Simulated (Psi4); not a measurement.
**SiCNCl2F (SMILES N#C[Si](F)(Cl)Cl) at BHLYP/cc-pVDZ**

What is the energy change on altering one bond length of SiCNCl2F at BHLYP/cc-pVDZ? 

The calculation is run with Psi4 1.11.

## 1. Starting point

The species is SiCNCl2F (6 atoms), meant as a singlet with charge 0. As SMILES, `N#C[Si](F)(Cl)Cl`. The shape is that of a PBE0-D4/def2-TZVP optimisation.

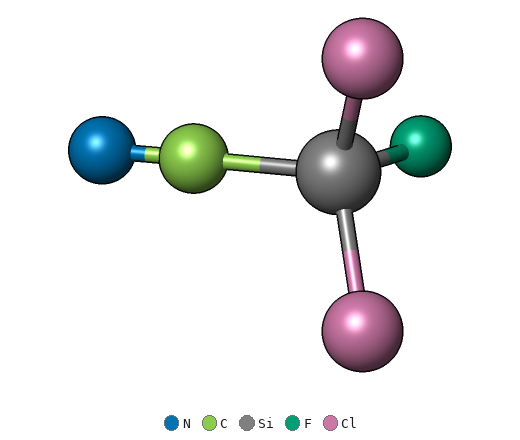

The structure, seen from a chosen angle (nitrogen blue, carbon green, silicon grey, fluorine teal, chlorine pink).

## 2. A single-point energy at BHLYP/cc-pVDZ

calc.in reads:

```
memory 2200 mb

molecule {
  N      1.752600    -1.361000     1.114200
  C      0.923100    -0.763300     0.585900
  Si    -0.381900     0.210300    -0.249400
  F     -1.471500    -0.801900    -0.758800
  Cl     0.422900     1.177100    -1.812500
  Cl    -1.203100     1.474700     1.074300
  symmetry c1
  no_reorient
  no_com
}

set {
  basis cc-pVDZ
  reference rks
  puream true
  e_convergence 1e-09
  d_convergence 1e-08
  scf_type pk
  dft_radial_points 99
  dft_spherical_points 590
}

E, wfn = energy("bhhlyp", return_wfn=True)
print_variables()
```

Started as:

```console
$ psi4 -n 1 calc.in calc.out
```

calc.out:

```text
Psi4 1.11 release

   => Loading Basis Set <=

    Name: CC-PVDZ
    Role: ORBITAL
    Keyword: BASIS

         ---------------------------------------------------------
                                   SCF
                              RKS Reference
                        1 Threads,   2098 MiB Core
         ---------------------------------------------------------

  ==> Geometry <==

    Molecular point group: c1
    Full point group: C1

    Geometry (in Angstrom), charge = 0, multiplicity = 1:

       Center              X                  Y                   Z               Mass
    ------------   -----------------  -----------------  -----------------  -----------------
         N            1.752600000000    -1.361000000000     1.114200000000    14.003074004430
         C            0.923100000000    -0.763300000000     0.585900000000    12.000000000000
         SI          -0.381900000000     0.210300000000    -0.249400000000    27.976926534650
         F           -1.471500000000    -0.801900000000    -0.758800000000    18.998403162730
         CL           0.422900000000     1.177100000000    -1.812500000000    34.968852682000
         CL          -1.203100000000     1.474700000000     1.074300000000    34.968852682000

  Running in c1 symmetry.

  Rotational constants: A =      0.06058  B =      0.05233  C =      0.03913 [cm^-1]
  Rotational constants: A =   1816.10855  B =   1568.82851  C =   1173.00665 [MHz]
  Nuclear repulsion =  414.637220120483050

  Charge       = 0
  Multiplicity = 1
  Electrons    = 70
  Nalpha       = 35
  Nbeta        = 35

  ==> Algorithm <==

  SCF Algorithm Type is PK.
  DIIS enabled.
  MOM disabled.
  Fractional occupation disabled.
  Guess Type is SAD.
  Energy threshold   = 1.00e-09
  Density threshold  = 1.00e-08
  Integral threshold = 1.00e-12

  ==> Primary Basis <==

  Basis Set: CC-PVDZ
    Blend: CC-PVDZ
    Number of shells: 42
    Number of basis functions: 96
    Number of Cartesian functions: 102
    Spherical Harmonics?: true
    Max angular momentum: 2

  ==> DFT Potential <==

   => LibXC <=

    Version 7.1.2

   => Composite Functional: BHANDHLYP <=

    BHandHLYP Hyb-GGA Exchange-Correlation Functional

    Defined through Gaussian implementation.

    Deriv               =              1
    GGA                 =           TRUE
    Meta                =          FALSE

    Exchange Hybrid     =           TRUE
    MP2 Hybrid          =          FALSE

   => Exchange Functionals <=

    0.5000         Becke 88

   => Exact (HF) Exchange <=

    0.5000               HF

   => Correlation Functionals <=

    1.0000   Lee, Yang & Parr

   => LibXC Density Thresholds  <==

    XC_HYB_GGA_XC_BHANDHLYP:  1.00E-15

   => Molecular Quadrature <=

    Radial Scheme          =       TREUTLER
    Pruning Scheme         =           NONE
    Nuclear Scheme         =       TREUTLER

    Blocking Scheme        =         OCTREE
    BS radius alpha        =              1
    Pruning alpha          =              1
    Radial Points          =             99
    Spherical Points       =            590
    Total Points           =         328517
    Total Blocks           =           2445
    Max Points             =            256
    Max Functions          =             96
    Weights Tolerance      =       1.00E-15

  ==> Integral Setup <==

  Using in-core PK algorithm.
   Calculation information:
      Number of atoms:                   6
      Number of AO shells:              42
      Number of primitives:            216
      Number of atomic orbitals:       102
      Number of basis functions:        96

      Integral cutoff                 1.00e-12
      Number of threads:                 1

  Performing in-core PK
  Using 21682992 doubles for integral storage.
  We computed 364174 shell quartets total.
  Whereas there are 408156 unique shell quartets.

  ==> DiskJK: Disk-Based J/K Matrices <==

    J tasked:                  Yes
    K tasked:                  Yes
    wK tasked:                  No
    Memory [MiB]:              850
    Schwarz Cutoff:          1E-12

  Cached 100.0% of DFT collocation blocks in 0.706 [GiB].

  Minimum eigenvalue in the overlap matrix is 6.0810506799E-03.
  Reciprocal condition number of the overlap matrix is 1.6437888821E-03.
    Using symmetric orthogonalization.

  ==> Pre-Iterations <==

  SCF Guess: Superposition of Atomic Densities via on-the-fly atomic UHF (no occupation information).

   -------------------------
    Irrep   Nso     Nmo
   -------------------------
     A         96      96
   -------------------------
    Total      96      96
   -------------------------

  ==> Iterations <==

                        Total Energy        Delta E     RMS |[F,P]|

   @RKS iter SAD: -1402.13540387057401   -1.40214e+03   0.00000e+00
   @RKS iter   1: -1402.55521166215135   -4.19808e-01   5.18282e-03 ADIIS/DIIS
   @RKS iter   2: -1402.50407143150210    5.11402e-02   6.49805e-03 ADIIS/DIIS
   @RKS iter   3: -1402.65990008663721   -1.55829e-01   1.27758e-03 ADIIS/DIIS
   @RKS iter   4: -1402.66665335713219   -6.75327e-03   3.37489e-04 ADIIS/DIIS
   @RKS iter   5: -1402.66703668653327   -3.83329e-04   8.51517e-05 DIIS
   @RKS iter   6: -1402.66706436005211   -2.76735e-05   1.73272e-05 DIIS
   @RKS iter   7: -1402.66706572741032   -1.36736e-06   4.55163e-06 DIIS
   @RKS iter   8: -1402.66706582913025   -1.01720e-07   1.03209e-06 DIIS
   @RKS iter   9: -1402.66706583538257   -6.25232e-09   2.59334e-07 DIIS
   @RKS iter  10: -1402.66706583577729   -3.94721e-10   4.15958e-08 DIIS
   @RKS iter  11: -1402.66706583579435   -1.70530e-11   8.29452e-09 DIIS
  Energy and wave function converged.

  ==> Post-Iterations <==

   Electrons on quadrature grid:
      Ntotal   =   69.9999999762 ; deviation = -2.376e-08

    Orbital Energies [Eh]
    ---------------------

    Doubly Occupied:

       1A   -102.846917     2A   -102.846900     3A    -67.335978
       4A    -25.362208     5A    -14.859130     6A    -10.650142
       7A     -9.927577     8A     -9.927549     9A     -7.576897
      10A     -7.576878    11A     -7.571791    12A     -7.571772
      13A     -7.571734    14A     -7.571714    15A     -5.779702
      16A     -4.045017    17A     -4.044073    18A     -4.042843
      19A     -1.408816    20A     -1.067925    21A     -1.007758
      22A     -0.980138    23A     -0.723040    24A     -0.634965
      25A     -0.592859    26A     -0.589303    27A     -0.539760
      28A     -0.507231    29A     -0.476995    30A     -0.455019
      31A     -0.446038    32A     -0.445028    33A     -0.427649
      34A     -0.425146    35A     -0.417296

    Virtual:

      36A     -0.004279    37A      0.003472    38A      0.046027
      39A      0.123464    40A      0.150227    41A      0.168769
      42A      0.176476    43A      0.253755    44A      0.263834
      45A      0.328189    46A      0.387759    47A      0.402163
      48A      0.416967    49A      0.470848    50A      0.516829
      51A      0.543008    52A      0.553883    53A      0.606766
      54A      0.623677    55A      0.635819    56A      0.662265
      57A      0.680199    58A      0.695639    59A      0.738068
      60A      0.739592    61A      0.771467    62A      0.776157
      63A      0.792935    64A      0.816238    65A      0.833575
      66A      0.885074    67A      0.905928    68A      0.917792
      69A      0.925346    70A      0.932679    71A      0.955327
      72A      1.009704    73A      1.040583    74A      1.184661
      75A      1.185955    76A      1.213037    77A      1.315086
      78A      1.320438    79A      1.375746    80A      1.416507
      81A      1.476467    82A      1.505965    83A      1.507370
      84A      1.624937    85A      1.974271    86A      1.974693
      87A      2.363813    88A      2.529883    89A      2.531361
      90A      2.590343    91A      2.945635    92A      3.665481
      93A      3.666709    94A      3.731592    95A      3.747886
      96A      3.975523

    Final Occupation by Irrep:
              A
    DOCC [    35 ]
    NA   [    35 ]
    NB   [    35 ]

  @RKS Final Energy: -1402.66706583579435

   => Energetics <=

    Nuclear Repulsion Energy =            414.6372201204830503
    One-Electron Energy =               -2761.2032405015347649
    Two-Electron Energy =                 995.4488750160321615
    DFT Exchange-Correlation Energy =     -51.5499204707748717
    Empirical Dispersion Energy =           0.0000000000000000
    VV10 Nonlocal Energy =                  0.0000000000000000
    Total Energy =                      -1402.6670658357943466

Computation Completed

Properties will be evaluated at   0.000000,   0.000000,   0.000000 [a0]

Properties computed using the SCF density matrix

 Multipole Moments:

 ------------------------------------------------------------------------------------
     Multipole            Electronic (a.u.)      Nuclear  (a.u.)        Total (a.u.)
 ------------------------------------------------------------------------------------

 L = 1.  Multiply by 2.5417464519 to convert [e a0] to [Debye]
 Dipole X            :         26.1155324          -26.5444160           -0.4288836
 Dipole Y            :        -49.8372046           50.4573883            0.6201837
 Dipole Z            :         21.5315938          -21.8365413           -0.3049475
 Magnitude           :                                                    0.8133646

 ------------------------------------------------------------------------------------

	total time  =         34 seconds =       0.57 minutes

  Variable Map:
  ----------------------------------------------------------------------------
  "CURRENT ENERGY"              =>   -1402.667065835794
  "CURRENT REFERENCE ENERGY"    =>   -1402.667065835794
  "DD SOLVATION ENERGY"         =>       0.000000000000
  "DFT FUNCTIONAL TOTAL ENERGY" =>   -1402.667065835794
  "DFT TOTAL ENERGY"            =>   -1402.667065835794
  "DFT VV10 ENERGY"             =>       0.000000000000
  "DFT XC ENERGY"               =>     -51.549920470775
  "GRID ELECTRONS ALPHA"        =>      34.999999988122
  "GRID ELECTRONS BETA"         =>      34.999999988122
  "GRID ELECTRONS TOTAL"        =>      69.999999976245
  "NUCLEAR REPULSION ENERGY"    =>     414.637220120483
  "ONE-ELECTRON ENERGY"         =>   -2761.203240501535
  "PCM POLARIZATION ENERGY"     =>       0.000000000000
  "PE ENERGY"                   =>       0.000000000000
  "SCF ITERATION ENERGY"        =>   -1402.667065835794
  "SCF ITERATIONS"              =>      11.000000000000
  "SCF TOTAL ENERGY"            =>   -1402.667065835794
  "TWO-ELECTRON ENERGY"         =>     995.448875016032
  "XC GRID RADIAL POINTS"       =>      99.000000000000
  "XC GRID SPHERICAL POINTS"    =>     590.000000000000
  "XC GRID TOTAL POINTS"        =>  328517.000000000000

  Array Variable Map:
  ----------------------------------------------------------------------------
  "CURRENT DIPOLE"              =>      -0.428883614020 ... -0.304947469403 1 by 3
  "SCF DIPOLE"                  =>      -0.428883614020 ... -0.304947469403 1 by 3
  "SCF TOTAL ENERGIES"          =>   -1402.135403870574 ... -1402.667065835794 1 by 12

    Psi4 run time: 0:00:34.65
```

Wall time 37 s (1 thread of AMD EPYC 7R43 (Zen 3), shared host); peak memory 1.2 GiB.

[end of part 1 of 2]
